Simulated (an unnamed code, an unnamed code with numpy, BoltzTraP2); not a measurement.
# LiCuBr2 (invented, CuAu-ordered zincblende type): polar coupling, polarons and model mobilities

Estimate the carrier mobilities of LiCuBr2 (invented, CuAu-ordered zincblende type) from masses, dielectric constants, phonons and deformation potentials. The cell was relaxed beforehand at this level; its volume lies 10.4 % under that of the starting entry.

Calculated with the unnamed code; DFT PBEsol, scalar-relativistic, plane waves, PAW.

## Step 1: The structure

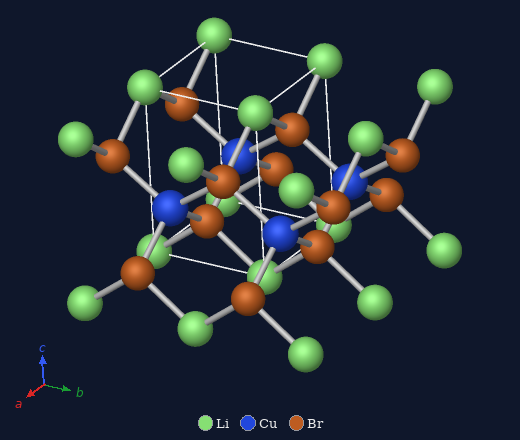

Start, viewed from a free direction; lithium green, copper blue, bromine orange. 2×2×1 cells are drawn. Some periodic images of atoms are drawn too.

## Step 2: Tight relaxation

The runs that follow take small differences, which need a base closer to rest than an ordinary relaxation gives.

input.yaml

```yaml
crystal:
  lattice:
    - [4.0320866553, 0.0, 0.0]
    - [0.0, 4.0320866553, 0.0]
    - [0.0, 0.0, 5.6528217924]
  atoms:
    - { symbol: Li, position: [0.0, 0.0, 0.0] }
    - { symbol: Cu, position: [0.5, 0.5, 0.5] }
    - { symbol: Br, position: [0.0, 0.5, 0.2610941392] }
    - { symbol: Br, position: [0.5, 0.0, 0.7389058608] }
kpoints:
  mp_grid: { grid: [8, 8, 6] }
hamiltonian:
  xc: pbesol
scf:
  occupations: { method: fixed }
output:
  forces: true
  stress: true
  eigenvalues: true
relax:
  adjacent_minimum: "off"
  f_tol: 0.001
  max_steps: 60
  cell: { stress_tol: 0.01 }
```

On the command line:

```sh
$ dft run input.yaml --threads 2 --pin off --max-ram 5120MiB --backend cpu --events-out ev --progress --plain --runs-dir out
```

Numbers of over 12 decimals in the logs are rounded to 6 here.

Log:

```text
Engine: dft, aarch64-unknown-linux-gnu
Pseudopotentials: kind: paw
Pseudopotential: Li, paw, valence charge 3, recommended cutoff 420 eV (normal), Li.paw
Pseudopotential: Cu, paw, valence charge 19, recommended cutoff 420 eV (normal), Cu.paw
Pseudopotential: Br, paw, valence charge 7, recommended cutoff 420 eV (normal), Br.paw
Functional definition: PBEsol
  exchange = pbesol_x
[...]
F+E_penalty+E_count = -12268.19571700 eV   max|allowed force component| = 3.538e-4 eV/Å   (the final SCF, on the basis selected at the relaxed cell)
  cell:  # Å, volume = 91.8884 Å³
    - [4.034569, 0.0, 0]
    - [0.0, 4.034569, 0.0]
    - [0, 0.0, 5.645032]
  atoms:
    - { symbol: Li, position: [0, 0.0, 0] }
    - { symbol: Cu, position: [0.5, 0.5, 0.500000] }
    - { symbol: Br, position: [0, 0.5, 0.261105] }
    - { symbol: Br, position: [0.5, 0.0, 0.738895] }
[key lines of the parts left out:]
SCF converged after 6 iterations
Free energy (F): -12268.195717 eV
Fermi energy:    4.691189 eV
P = ⅓ Tr σ = 0.0023 GPa (0.023 kbar)
```

Elapsed: 46 s, on 2 threads of Arm Neoverse N1, shared host; peak memory 0.4 GiB.

Step by step:

| step | energy less that of the first step (eV) | largest force component (eV/Å) | pressure (GPa) | volume (Å³) |
| --- | --- | --- | --- | --- |
| 1 | 0.0000 | 0.0008 | 0.00 | 91.90 |
| 2 | 0.0000 | 0.0003 | 0.00 | 91.90 |
| 3 | 0.0000 | 0.0004 | 0.00 | 91.89 |
| 4* | 0.0000 | 0.0004 | 0.00 | 91.89 |

Relaxation steps marked * repeat the geometry before them on a plane-wave basis chosen anew for their cell, so energy and pressure can jump there.

Forces are held to the 8 operations that the run works with; a distortion that breaks them can't arise in this run.

| conventional cell, symmetrised | before | after | change |
| --- | --- | --- | --- |
| a (Å) | 4.032 | 4.035 | +0.1 % |
| b (Å) | 4.032 | 4.035 | +0.1 % |
| c (Å) | 5.653 | 5.645 | -0.1 % |
| volume (Å³/atom) | 22.98 | 22.97 | -0.0 % |

Final coordinates:

```xyz
4
Lattice="4.0346 0.0000 0.0000 0.0000 4.0346 0.0000 0.0000 0.0000 5.6450" Properties=species:S:1:pos:R:3 pbc="T T T"
Li    0.0000    0.0000    0.0000
Cu    2.0173    2.0173    2.8225
Br    0.0000    2.0173    1.4739
Br    2.0173    0.0000    4.1711
```

This step gave:

* free energy: -12268.1957 eV
* pressure: 0.002295 GPa
* energy per atom: -3067.0489 eV
* volume per atom: 22.97 Å³
* VBM k: 0, 0, 0
* CBM k: 0, 0, 0
* gap on the ground-state mesh: 1.656 eV
* direct gap on the ground-state mesh: 1.656 eV

## Step 3: Effective masses

The curvature is taken from levels at small steps around each extremum, in 13 directions and at two step lengths.

input.yaml

```yaml
crystal:
  lattice:
    - [4.0345694309, 0.0, 0.0]
    - [0.0, 4.0345694309, 0.0]
    - [0.0, 0.0, 5.6450320083]
  atoms:
    - { symbol: Li, position: [0.0, 0.0, 0.0] }
    - { symbol: Cu, position: [0.5, 0.5, 0.5] }
    - { symbol: Br, position: [0.0, 0.5, 0.2611053119] }
    - { symbol: Br, position: [0.5, 0.0, 0.7388946881] }
kpoints:
  mp_grid: { grid: [8, 8, 6] }
hamiltonian:
  xc: pbesol
scf:
  occupations: { method: gaussian, width: 0.01 }
  n_extra_bands: 10
output:
  eigenvalues: true
  eigenstates:
    kpoints:
      - [0.0, 0.0, 0.0]
      - [0.005136973, 0.0, 0.0]
      - [0.0, 0.005136973, 0.0]
      - [0.0, 0.0, 0.007187478]
      - [0.003632389, 0.003632389, 0.0]
      - [0.003632389, -0.003632389, 0.0]
      - [0.003632389, 0.0, 0.005082314]
      - [0.003632389, 0.0, -0.005082314]
      [... 98 more points cut here ...]
checkpoint:
  read: start.run
  write: ck
  compress: false
  write_wavefunctions: false
  write_every: 100000
```

Log:

```text
Warning: checkpoint.read: basis.xc_grid differs: saved 2, current 1 (points along each axis for each point of the dense box; where the key is left out runs that use forces, runs that use the stress, dielectric runs by a finite field, finite-displacement phonons, runs of phonons.displacement_patterns under a GGA or a meta-GGA, phonons by method: dfpt, dielectric runs by the response, runs on support functions, runs on [...]
[...]
--- Band table (eV; the first three rows and the last of 60) ---
  k-point 0: bands = [... 14 lower, 3.6096, 4.5728, 4.6912, 4.6912, 6.3471, 7.9494, 9.8073, 11.1932, ... 6 higher]
  k-point 1: bands = [... 14 lower, 3.6023, 4.4745, 4.6499, 4.6499, 6.7508, 8.0731, 9.8019, 11.1313, ... 6 higher]
  k-point 2: bands = [... 14 lower, 3.5874, 4.3683, 4.5687, 4.5687, 7.5827, 8.3575, 9.6751, 11.0969, ... 6 higher]
  k-point 59: bands = [... 14 lower, 3.5289, 3.5757, 3.7473, 3.9388, 9.8355, 9.8355, 10.5431, 11.9175, ... 6 higher]
[key lines of the parts left out:]
SCF converged after 3 iterations
Free energy (F): -12268.195817 eV
Fermi energy:    5.519207 eV
```

Elapsed: 29 s, on 2 threads; peak memory 0.4 GiB.

This step gave:

```
free energy                     : -12268.1958 eV
energy per atom                 : -3067.0490 eV
gap                             : 1.656 eV
least direct gap at the extrema : 1.656 eV
```

Principal masses from central differences at 0.008 and 0.03 1/Å; none where several bands meet, where no mass tensor could be fitted or where the gap at the point is too small for a parabola. Band extrema:

| band | point | k1 | k2 | k3 | valleys in the zone | degeneracy | E - E_VBM (eV) | direct gap there (eV) | m1 (m_e) | m2 (m_e) | m3 (m_e) | DOS mass of one valley (m_e) | conductivity mass (m_e) | non-parabolicity (1/eV) |
| --- | --- | --- | --- | --- | --- | --- | --- | --- | --- | --- | --- | --- | --- | --- |
| conduction | Γ | 0 | 0 | 0 | 1 | 1 | 1.656 | 1.656 | 0.27 | 0.27 | 0.285 | 0.275 | 0.275 | - |
| valence | Γ | 0 | 0 | 0 | 1 | 2 | 0 | 1.656 | - | - | - | - | - | - |

The refined gap is 1.656 eV, within a few meV of the value on the ground-state mesh.

## Step 4: Deformation potentials

Levels of different cells share no zero. Differences between bands need none; single edges are taken against the potential at the nuclei and a deep semicore band.

This step: DFT PBEsol, scalar-relativistic, plane waves, PAW (unnamed code with numpy post-processing).

Numbers from this step:

```yaml
modulus_for_uniform_scaling_voigt: 32 GPa
conduction_volume_potential: -4.184 eV, from the deepest semicore band
valence_volume_potential: -1.898 eV, from the deepest semicore band
longitudinal_constants: 50.3, 50.3, 36.9 GPa, along x, y and z of the run's Cartesian frame, ions relaxed
effective_acoustic_potentials: 4.14, 1.86 eV, electrons and holes, as the scattering model takes them: the volume part, with a shear part where a uniaxial potential or b and d were obtained; below cubic symmetry the r.m.s. over the strain directions that were run, each counted once
bulk_modulus: 31.8 GPa
volume_deformation_potential_of_the_gap: -2.286 eV, dE_gap/dlnV
pressure_coefficient_of_the_gap: 73 meV/GPa
```

Central differences at +-0.005; hydro per unit volume strain; mean over a degenerate set; potential at the nuclei: smooth potential under a Gaussian of 0.2 Å, mean over atoms; neither reference gives absolute potentials. Deformation, by row:

| strain | band | point | kx (Å⁻¹) | ky (Å⁻¹) | kz (Å⁻¹) | dE/d(strain), from the electrostatic potential at the nuclei (eV) | the same from the deepest semicore band (eV) | lowest branch less the mean (eV) | highest branch less the mean (eV) |
| --- | --- | --- | --- | --- | --- | --- | --- | --- | --- |
| hydro | conduction | Γ | 0 | 0 | 0 | -2.861 | -4.184 | - | - |
| hydro | valence | Γ | 0 | 0 | 0 | -0.576 | -1.898 | 0 | 0 |
| xx | conduction | Γ | 0 | 0 | 0 | -3.123 | -4.298 | - | - |
| xx | valence | Γ | 0 | 0 | 0 | -0.945 | -2.12 | -0.516 | 0.516 |
| zz | conduction | Γ | 0 | 0 | 0 | -2.353 | -3.971 | - | - |
| zz | valence | Γ | 0 | 0 | 0 | 0.161 | -1.457 | 0 | 0 |

One per cent more volume, by uniform scaling, moves the gap of 1.66 eV by -23 meV.

## Step 5: Linear response at Γ

Polar scattering is set by the two dielectric constants and the longitudinal optical modes, which linear response at the zone centre gives.

This step: DFT PBEsol, scalar-relativistic, plane waves, PAW (unnamed code).

input.yaml, the sections that differ from step 3:

```yaml
scf:
  occupations: { method: fixed }
output:
  eigenvalues: true
phonons:
  method: dfpt
  dielectric: true
  rigid_motions: translations
# crystal, kpoints, hamiltonian: as in step 3
# checkpoint: removed
```

Log:

```text
[...]
Crystal: 4 atoms, lattice volume = 91.888 Å³
Basis set: ecut = 420 eV, 1811 PW (Γ), exchange–correlation on 54×54×80 points (8 copies of the dense FFT grid, shifted against one another)
Bands: 22, of which v1, the nominal top of the filled ones, is band 18 counted from 1 (17 counted from 0)
Symmetry: 8 space group operations
k-points: 196 of 384 (irreducible under 1 space group operation, time reversal used)
[...]
optical modes at Γ + LO–TO along q̂ = [1.0000, 0.0000, 0.0000]:
      ω (cm⁻¹)  modes    IR ((D/Å)²/amu)
[...]
optical modes at Γ + LO–TO along q̂ = [0.0000, 1.0000, 0.0000]:
      ω (cm⁻¹)  modes    IR ((D/Å)²/amu)
[...]
optical modes at Γ + LO–TO along q̂ = [0.0000, 0.0000, 1.0000]:
      ω (cm⁻¹)  modes    IR ((D/Å)²/amu)
[...]
142.50      1             0.0000
        160.38      2             1.5926
        300.28      2             7.0010
        378.14      1             5.7338
[key lines of the parts left out:]
SCF converged after 10 iterations
Free energy (F): -12268.195717 eV
Fermi energy:    4.691191 eV
```

The job ended after 6.8 min (2 threads; peak memory 1.9 GiB; 13 min of CPU time).

This step gave:

| Quantity | Value |
| --- | --- |
| free energy | -12268.1957 eV |
| energy per atom | -3067.0489 eV |
| point group | -42m |

ε∞:

```
4.15 0.00 0.00
0.00 4.15 0.00
0.00 0.00 3.81
```

ε₀ (ions relaxed, fixed cell):

```
5.84 0.00 0.00
0.00 5.84 0.00
0.00 0.00 5.68
```

Born charge (rows field, columns displacement) (e), principal values of the symmetric part by kind of site:

| atom | atoms with these values | low | middle | high | mean |
| --- | --- | --- | --- | --- | --- |
| Li1 | 1 | 0.99 | 0.99 | 1.25 | 1.07 |
| Cu2 | 1 | 0.80 | 1.09 | 1.09 | 0.99 |
| Br3 | 2 | -1.15 | -1.02 | -0.93 | -1.03 |

In full for Br3:

```
-1.15  0.00  0.00
 0.00 -0.93  0.00
 0.00  0.00 -1.02
```

Transverse modes. Lines of the infrared spectrum (strongest = 100):

| position (cm⁻¹) | label | IR intensity ((D/A)^2/amu), degenerate modes summed, relative |
| --- | --- | --- |
| 50 | E | 0.2 |
| 131 | B2 | 7.4 |
| 142 | A1 | 0.0 |
| 160 | E | 23 |
| 300 | E | 100 |
| 330 | B2 | 78 |

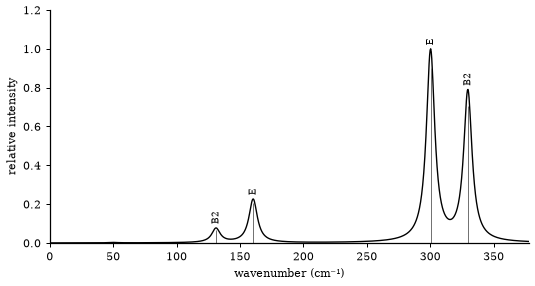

The infrared spectrum, broadened with Lorentzians of width 8 cm⁻¹; bars mark the lines.

No LO-TO term; unit eigenvectors of the mass-weighted matrix. The modes at Γ (shares of kinetic energy by element, %):

| mode | frequency (cm⁻¹) | symmetry | Li % | Cu % | Br % |
| --- | --- | --- | --- | --- | --- |
| 1 | 0.0 | - | 3 | 28 | 69 |
| 2 | 0.0 | - | 3 | 28 | 69 |
| 3 | 0.0 | - | 3 | 28 | 69 |
| 4 | 50.1 | E | 6 | 29 | 66 |
| 5 | 50.1 | E | 6 | 29 | 66 |
| 6 | 131.1 | B2 | 0 | 72 | 28 |
| 7 | 142.5 | A1 | 0 | 0 | 100 |
| 8 | 160.4 | E | 0 | 44 | 56 |
| 9 | 160.4 | E | 0 | 44 | 56 |
| 10 | 300.3 | E | 91 | 0 | 9 |
| 11 | 300.3 | E | 91 | 0 | 9 |
| 12 | 329.7 | B2 | 97 | 0 | 3 |

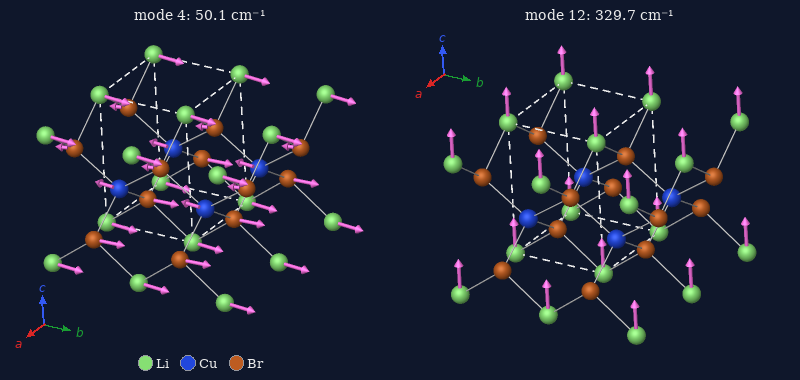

Displacement patterns of modes 4 and 12 at Γ; arrows are exaggerated. 2×2×1 cells are drawn. Some periodic images of atoms are drawn too.

The ions raise the dielectric constant from 4.04 to 5.79, as means over the axes. At Γ itself the modes leave out the LO-TO term; with it the longitudinal polar modes lie above their transverse partners.

## Step 6: Polaron and mobility models

The masses and dielectric data now enter closed formulas: Feynman's polaron for polar coupling, and, with the potentials and the stiffness, relaxation times for acoustic, polar and impurity scattering.

This step: DFT PBEsol, scalar-relativistic, plane waves, PAW (unnamed code with numpy post-processing).

Numbers from this step:

```
electron hydrogenic level          : 112 meV, effective-mass donor or acceptor, conductivity mass and static constant
electron bohr radius               : 11.1 Å
Fröhlich estimate of the gap shift : -112.6 meV, zero-point, weak-coupling estimate
```

Parabolic valleys; elastic rates added, polar scattering with in-scattering (Rode's ladder). Electrons at 300 K, model:

| n = N_ionised (cm^-3) | mobility (cm²/Vs) | \|S\| (uV/K) | conductivity (S/cm) | power factor (uW/cm K²) |
| --- | --- | --- | --- | --- |
| 1.00e15 | 218 | 884 | 0.0349 | 0.0272 |
| 1.00e16 | 207 | 689 | 0.332 | 0.158 |
| 1.00e17 | 171 | 504 | 2.74 | 0.695 |
| 1.00e18 | 121 | 329 | 19.3 | 2.09 |
| 1.00e19 | 93.2 | 159 | 149 | 3.75 |
| 1.00e20 | 71.2 | 49 | 1140 | 2.72 |

Parabolic valleys; elastic rates added, polar scattering with in-scattering (Rode's ladder). Holes at 300 K, model:

| n = N_ionised (cm^-3) | mobility (cm²/Vs) | \|S\| (uV/K) | conductivity (S/cm) | power factor (uW/cm K²) |
| --- | --- | --- | --- | --- |
| 1.00e15 | 8.54 | 1227 | 0.00137 | 0.00206 |
| 1.00e16 | 8.47 | 1030 | 0.0136 | 0.0144 |
| 1.00e17 | 8.05 | 835 | 0.129 | 0.0899 |
| 1.00e18 | 6.63 | 650 | 1.06 | 0.449 |
| 1.00e19 | 4.73 | 471 | 7.58 | 1.68 |
| 1.00e20 | 4.25 | 268 | 68 | 4.91 |

Isotropic Froehlich model, one effective LO mode; binding, v, w, mass and radius near 0 K, while the mobility takes v and w at 300 K. Polarons, by row:

| carrier | Froehlich alpha | alpha hw (meV) | Feynman binding energy (meV) | v | w | model mass v²/w² (band masses) | radius (Å) | Hellwarth mobility at 300 K (cm²/Vs) |
| --- | --- | --- | --- | --- | --- | --- | --- | --- |
| electron | 0.747 | 28.1 | 28.5 | 3.03 | 2.85 | 1.13 | 56.6 | 157 |
| hole | 2.25 | 84.5 | 87.6 | 3.24 | 2.63 | 1.52 | 10.5 | 4.64 |

300 K, model. The mobility by carriers; values in cm²/Vs:

| carriers (cm^-3) | electron, mobility | hole, mobility |
| --- | --- | --- |
| 1.0e15 | 218 | 8.54 |
| 1.0e16 | 207 | 8.47 |
| 1.0e17 | 171 | 8.05 |
| 1.0e18 | 121 | 6.63 |
| 1.0e19 | 93.2 | 4.73 |
| 1.0e20 | 71.2 | 4.25 |

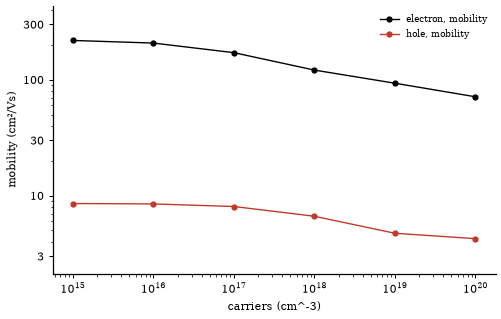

Mobility, plotted against carriers.

Models at n = N_ionised = 1e16 cm^-3; no intervalley or optical deformation scattering. The electron mobility by temperature; values in cm²/Vs:

| temperature (K) | Hellwarth polaron | acoustic | polar optical | impurity | total |
| --- | --- | --- | --- | --- | --- |
| 100 | 1490 | 21300 | 6630 | 4750 | 1820 |
| 150 | 471 | 11600 | 1340 | 7370 | 825 |
| 200 | 271 | 7560 | 564 | 10200 | 438 |
| 300 | 157 | 4120 | 233 | 16400 | 207 |
| 400 | 119 | 2670 | 153 | 23300 | 140 |
| 500 | 99.3 | 1910 | 120 | 30600 | 111 |
| 700 | 78.8 | 1160 | 92.3 | 46600 | 83.5 |

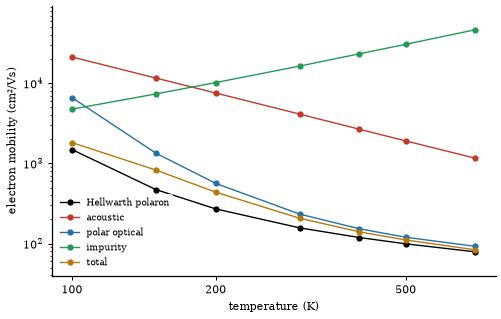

Electron mobility, plotted against temperature.

Models at n = N_ionised = 1e16 cm^-3; no intervalley or optical deformation scattering. Table of hole mobility by temperature; values in cm²/Vs:

| temperature (K) | Hellwarth polaron | acoustic | polar optical | impurity | total |
| --- | --- | --- | --- | --- | --- |
| 100 | 42.7 | 478 | 271 | 1170 | 124 |
| 150 | 13.5 | 260 | 54.6 | 1910 | 40.5 |
| 200 | 7.8 | 169 | 23 | 2730 | 19.2 |
| 300 | 4.64 | 91.9 | 9.51 | 4550 | 8.47 |
| 400 | 3.61 | 59.7 | 6.23 | 6580 | 5.58 |
| 500 | 3.09 | 42.7 | 4.9 | 8780 | 4.33 |
| 700 | 2.54 | 25.8 | 3.76 | 13600 | 3.19 |

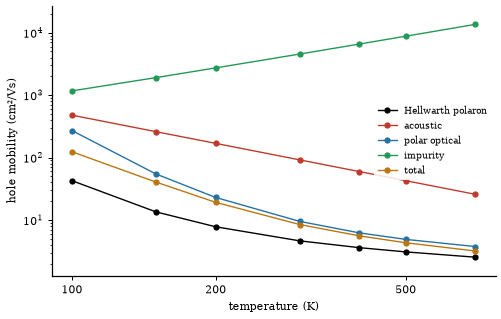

Hole mobility, plotted against temperature.

Formulas: α = (e²/4πε₀ħ)(1/ε∞ − 1/ε₀)√(m/2ħω) with the density-of-states mass of one valley; Feynman's variational v and w at temperature (Ōsaka), with Hellwarth's mobility on the conductivity mass; acoustic rate ∝ D² kT g(E)/C; Brooks–Herring impurities; elastic rates added at each energy, and the polar term solved with its in-scattering on Rode's ladder of energies E ± ħω; hydrogenic level 13.6 eV · m/ε₀² on the conductivity mass. The relaxation-time rows were computed again from the same inputs, since a first pass had left out the in-scattering and read low.

The models took:

| Property | Result |
| --- | --- |
| masses from | DFT PBEsol, scalar-relativistic, plane waves, PAW  |
| coupling from | DFT PBEsol, scalar-relativistic, plane waves, PAW  |
| ε∞ | 4.037  |
| ε static | 5.787  |
| LO energy | 37.61 meV, effective (Hellwarth-Biaggio B) |
| longitudinal modulus | 45.8 GPa |
| potential reference | deepest semicore band  |
| electron DOS mass | 0.275 m_e, one valley and band |
| electron conductivity mass | 0.275 m_e |
| electron valleys or bands | 1  |
| electron deformation potential | 4.14 eV (0.5 at least) |
| hole DOS mass | 2.49 m_e, one valley and band |
| hole conductivity mass | 2.24 m_e |
| hole valleys or bands | 2  |
| hole deformation potential | 1.86 eV (0.5 at least) |

## Step 7: Results

| Quantity | Value |
| --- | --- |
| electron polaron | α = 0.747, binding 28.5 meV, Hellwarth mobility (polar modes) 157 cm²/Vs at 300 K |
| hole polaron | α = 2.25, binding 87.6 meV, Hellwarth mobility (polar modes) 4.64 cm²/Vs at 300 K |
| electron mobility, model, 300 K, 1e17 cm⁻³ | 171 cm²/Vs |
| hole mobility, model, 300 K, 1e17 cm⁻³ | 8.05 cm²/Vs |
| electron hydrogenic level | 112 meV, effective-mass donor or acceptor, conductivity mass and static constant |
| electron bohr radius | 11.1 Å |
| Fröhlich estimate of the gap shift | -112.6 meV, zero-point, weak-coupling estimate |

**Reading.** The relaxation-time mobilities include in-scattering, computed again from the inputs after a first pass without it. The electron couples weakly to the polar modes (α under 1), and a band picture holds. The hole couples with intermediate strength, and forms a large polaron of raised mass. The continuum model cannot tell whether a carrier traps itself on a few atoms, as holes do in many halides and oxides. Two models stand side by side: the polaron model dresses the carrier and counts polar modes alone, while the relaxation-time model keeps the bare mass and adds acoustic and impurity scattering, so their mobilities need not agree. Hellwarth's formula also reads low where kT is well under the phonon energy, by about 3kT/2ħω. For electrons at 300 K and 1e16 cm⁻³ the polar optical scattering limits the model's mobility. For holes at 300 K and 1e16 cm⁻³ the polar optical scattering limits the model's mobility. These are closed-form models on parabolic, isotropic bands, good for trends. They leave out intervalley, optical deformation and piezoelectric scattering, so where polar coupling is weak the mobilities can be several times too high, for holes up to ten times. Semilocal functionals usually give gaps that are too small, and light masses that are too light along with them. Spin–orbit coupling is left out, which can shift and split bands of the heavier elements. The structure was built on a prototype and is not known to exist; its stability against other structures was not tested.

[Launcher and loader lines and one remark on files are left out of these logs.]

[Logs are printed without paths, hosts, clocks, repeated set-up lines and the standing remarks that a program may print on its own settings, such as how far it seeks lower states.]

[Hosts, paths, dates, database ids (printed as entryN), source tags and the programs' standing remarks are cut or masked in the printed files.]
